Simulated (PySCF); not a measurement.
## Run report: C₂H₁₁Ge₂Si, geometry relaxation

- system: C₂H₁₁Ge₂Si, multiplicity 2, SMILES [SiH3]C[C]([GeH3])[GeH3]
- method: PBE0-D3(BJ)/def2-SVP geometry optimisation, gas phase (PySCF 2.14.0)

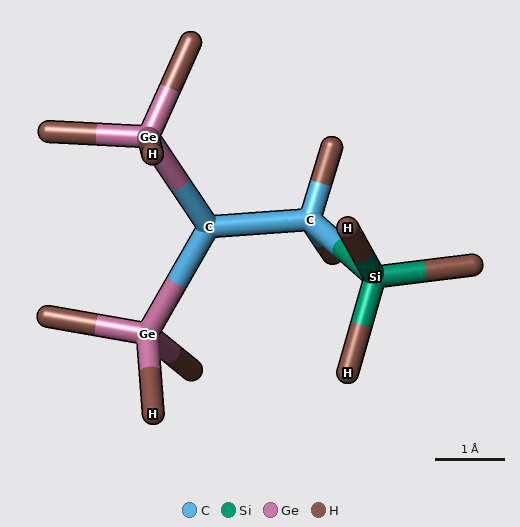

Fig. 1: The input geometry (stick view, seen at a tilt). Sticks mark near contacts. Bond lengths as drawn: C–C 1.50 Å, C–Ge 1.89 to 1.90 Å, C–H 1.09 to 1.10 Å, C–Si 1.94 Å, Ge–H 1.49 to 1.56 Å and H–Si 1.45 to 1.48 Å.

### Input file
```
{"job": {"xc": "PBE0", "basis": "def2-SVP", "d3": "d3bj", "grid": 2, "kind": "geom", "shake": 0.01}, "charge": 0, "multiplicity": 2}
C     -0.005581    -0.121710     0.632158
C     -0.827706     0.960250     0.002947
Si    -0.549948     1.004874    -1.912139
Ge    -0.694353    -1.884610     0.690448
Ge     1.795606     0.254391     1.114646
H     -1.897440     0.813738     0.157210
H     -0.541120     1.949860     0.390491
H     -1.343138     2.093887    -2.443669
H      0.889143     1.274400    -2.118703
H     -0.938634    -0.289579    -2.442699
H     -0.542338    -2.669843    -0.571376
H     -0.072315    -2.684882     1.785034
H     -2.239623    -1.844050     0.921072
H      2.250511    -0.678840     2.194229
H      2.773597     0.125523    -0.012366
H      1.931888     1.685275     1.634861
```

The first line tells a small driver script what to run in PySCF; the rest is the geometry in Å.

Machine: 1 CPU thread, shared host.

Run as:
```bash
OMP_NUM_THREADS=1 python <driver script> task.json out
```

### The program's output
```
step   0  E = -4524.83449421  max force = 0.028060
step   1  E = -4524.84187150  max force = 0.005522
step   2  E = -4524.84222750  max force = 0.000822
step   3  E = -4524.84224177  max force = 0.000332
optimisation converged
```

### Trajectory as extended XYZ (Å, eV, eV/Å), 4 frames, from step=0 to step=3
```
16
Properties=species:S:1:pos:R:3:forces:R:3 step=0 energy=-123127.01810
C    -0.0056   -0.1217    0.6322   -0.3975   0.7230  -0.5348
C    -0.8277    0.9603    0.0029    0.6896  -0.3062  -0.1992
Si   -0.5500    1.0049   -1.9121    0.4368   0.0891   1.4429
Ge   -0.6944   -1.8846    0.6905   -1.2615  -0.0138   0.2998
Ge    1.7956    0.2544    1.1146    0.0121   0.4556   0.3703
H    -1.8974    0.8137    0.1572   -0.4664  -0.0031   0.0969
H    -0.5411    1.9499    0.3905   -0.0957   0.1755  -0.0318
H    -1.3431    2.0939   -2.4437   -0.5079   0.6066  -0.4993
H     0.8891    1.2744   -2.1187    0.2545  -0.0072  -0.2124
H    -0.9386   -0.2896   -2.4427   -0.1909  -0.6417  -0.4419
H    -0.5423   -2.6698   -0.5714    0.2567  -0.3912  -0.9053
H    -0.0723   -2.6849    1.7850    0.4393  -0.4216   0.6964
H    -2.2396   -1.8440    0.9211    0.2483   0.1074   0.0315
H     2.2505   -0.6788    2.1942    0.1967  -0.5479   0.5841
H     2.7736    0.1255   -0.0124    0.4796  -0.1187  -0.7694
H     1.9319    1.6853    1.6349   -0.0937   0.2941   0.0722
16
Properties=species:S:1:pos:R:3:forces:R:3 step=1 energy=-123127.21884
C    -0.0221   -0.1245    0.5302   -0.0185   0.0142   0.0696
C    -0.8322    0.9621   -0.0819   -0.0607   0.0690   0.0429
Si   -0.5337    1.0413   -1.9637   -0.0214  -0.0600  -0.0828
Ge   -0.7750   -1.9018    0.6464    0.2574  -0.2839  -0.0838
Ge    1.7985    0.2423    1.0735    0.2523   0.0192   0.0136
H    -1.9209    0.8193    0.0687    0.0858   0.0261  -0.0475
H    -0.5741    1.9623    0.3159   -0.0137  -0.0271  -0.0145
H    -1.3541    2.1263   -2.5820   -0.0060   0.0550   0.0144
H     0.9126    1.2938   -2.2424   -0.0162   0.0160   0.0310
H    -0.9228   -0.2569   -2.5915    0.0065  -0.0198   0.0196
H    -0.5562   -2.6817   -0.6856   -0.0423   0.0876   0.1902
H    -0.0924   -2.7014    1.7882   -0.0998   0.1154  -0.1495
H    -2.2883   -1.7998    0.8955   -0.0959   0.0148   0.0251
H     2.2429   -0.7431    2.1883   -0.0776   0.1454  -0.1626
H     2.7831    0.0937   -0.1277   -0.1371   0.0224   0.1953
H     1.8888    1.7086    1.5866   -0.0130  -0.1942  -0.0610
16
Properties=species:S:1:pos:R:3:forces:R:3 step=2 energy=-123127.22853
C    -0.0242   -0.1259    0.5270   -0.0274   0.0391   0.0204
C    -0.8301    0.9662   -0.0863    0.0092  -0.0220   0.0185
Si   -0.5375    1.0456   -1.9697   -0.0228  -0.0260  -0.0274
Ge   -0.7651   -1.9109    0.6475   -0.0032  -0.0138  -0.0423
Ge    1.7972    0.2398    1.0717    0.0367  -0.0110  -0.0222
H    -1.9175    0.8300    0.0592   -0.0004  -0.0022  -0.0074
H    -0.5688    1.9646    0.3111    0.0015  -0.0068  -0.0022
H    -1.3537    2.1425   -2.5775    0.0079   0.0116   0.0114
H     0.9091    1.2964   -2.2422    0.0028   0.0100   0.0006
H    -0.9315   -0.2524   -2.5956    0.0051  -0.0014   0.0091
H    -0.5504   -2.6963   -0.6670   -0.0088   0.0031   0.0103
H    -0.0847   -2.6921    1.7860   -0.0023   0.0115   0.0074
H    -2.2849   -1.8120    0.9027    0.0145   0.0011   0.0017
H     2.2281   -0.7378    2.1793   -0.0065  -0.0068   0.0080
H     2.7814    0.0908   -0.1110   -0.0034  -0.0016   0.0063
H     1.8865    1.6923    1.5835   -0.0029   0.0152   0.0077
16
Properties=species:S:1:pos:R:3:forces:R:3 step=3 energy=-123127.22892
C    -0.0198   -0.1232    0.5281   -0.0171   0.0142   0.0095
C    -0.8291    0.9647   -0.0861    0.0163   0.0006   0.0069
Si   -0.5418    1.0414   -1.9708   -0.0090  -0.0065  -0.0090
Ge   -0.7646   -1.9069    0.6419    0.0117  -0.0097  -0.0096
Ge    1.8028    0.2400    1.0748   -0.0045  -0.0018  -0.0092
H    -1.9158    0.8252    0.0600   -0.0048  -0.0008  -0.0004
H    -0.5704    1.9644    0.3091    0.0005   0.0036  -0.0045
H    -1.3624    2.1372   -2.5746    0.0045   0.0033   0.0041
H     0.9033    1.2988   -2.2466    0.0005   0.0040  -0.0022
H    -0.9324   -0.2595   -2.5925    0.0024   0.0004   0.0038
H    -0.5524   -2.6924   -0.6716   -0.0023  -0.0034  -0.0044
H    -0.0886   -2.6878    1.7825    0.0021  -0.0037   0.0103
H    -2.2834   -1.8033    0.8968    0.0003   0.0025   0.0008
H     2.2271   -0.7399    2.1829   -0.0030  -0.0057   0.0072
H     2.7891    0.0898   -0.1047    0.0034  -0.0020  -0.0055
H     1.8924    1.6922    1.5894   -0.0012   0.0051   0.0023
```

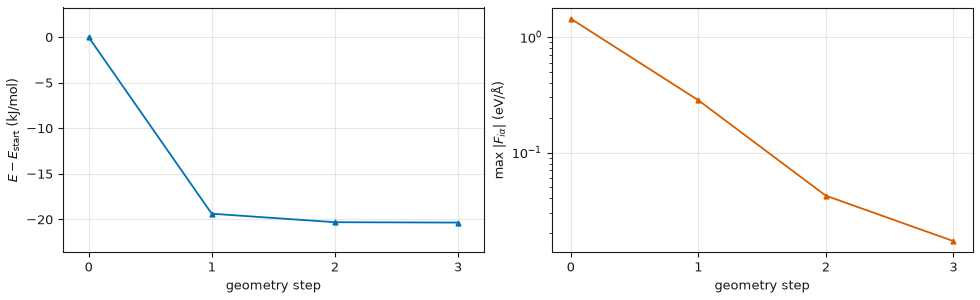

Fig. 2: Progress of the relaxation, step by step (steps are counted from 0).

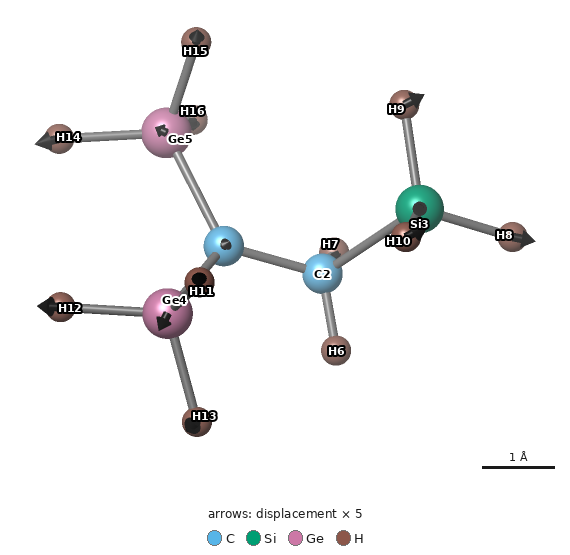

Fig. 3: The starting structure with the displacements as black arrows, magnified 5 times (ball-and-stick view, seen at a tilt). The two geometries are laid on each other by the best rigid fit. The largest moves after the best rigid fit, 0.075 Å, are those of H10 and H12. Largest moves by element: H 0.075 Å, Ge 0.056 Å, Si 0.040 Å, C 0.030 Å. Among the contacts that change: Ge4–H11 1.494 → 1.545 Å, Si3–H8 1.448 → 1.496 Å, Ge4–H12 1.492 → 1.539 Å, C1–Ge4 1.894 → 1.936 Å. Among the angles that change: H11–Ge4–H13 103.8° → 108.0°, H8–Si3–H10 112.9° → 109.1°, C1–Ge4–H11 115.2° → 111.4°. After 3 geometry steps the energy has fallen by 20.3 kJ/mol. Largest force component: 1.4 eV/Å at the start, 0.017 eV/Å at the end. (Atoms are counted from 1 in the order of the input.)

### Summary

```tsv
quantity	value
outcome	converged
total energy	−4524.842242 hartree
⟨S²⟩	0.756
dipole moment	0.77 D
point group	Cs
wall time	66 s
peak memory	0.93 GiB
```

Hardware: one thread of AMD EPYC 9R45. The machine was shared with other jobs.
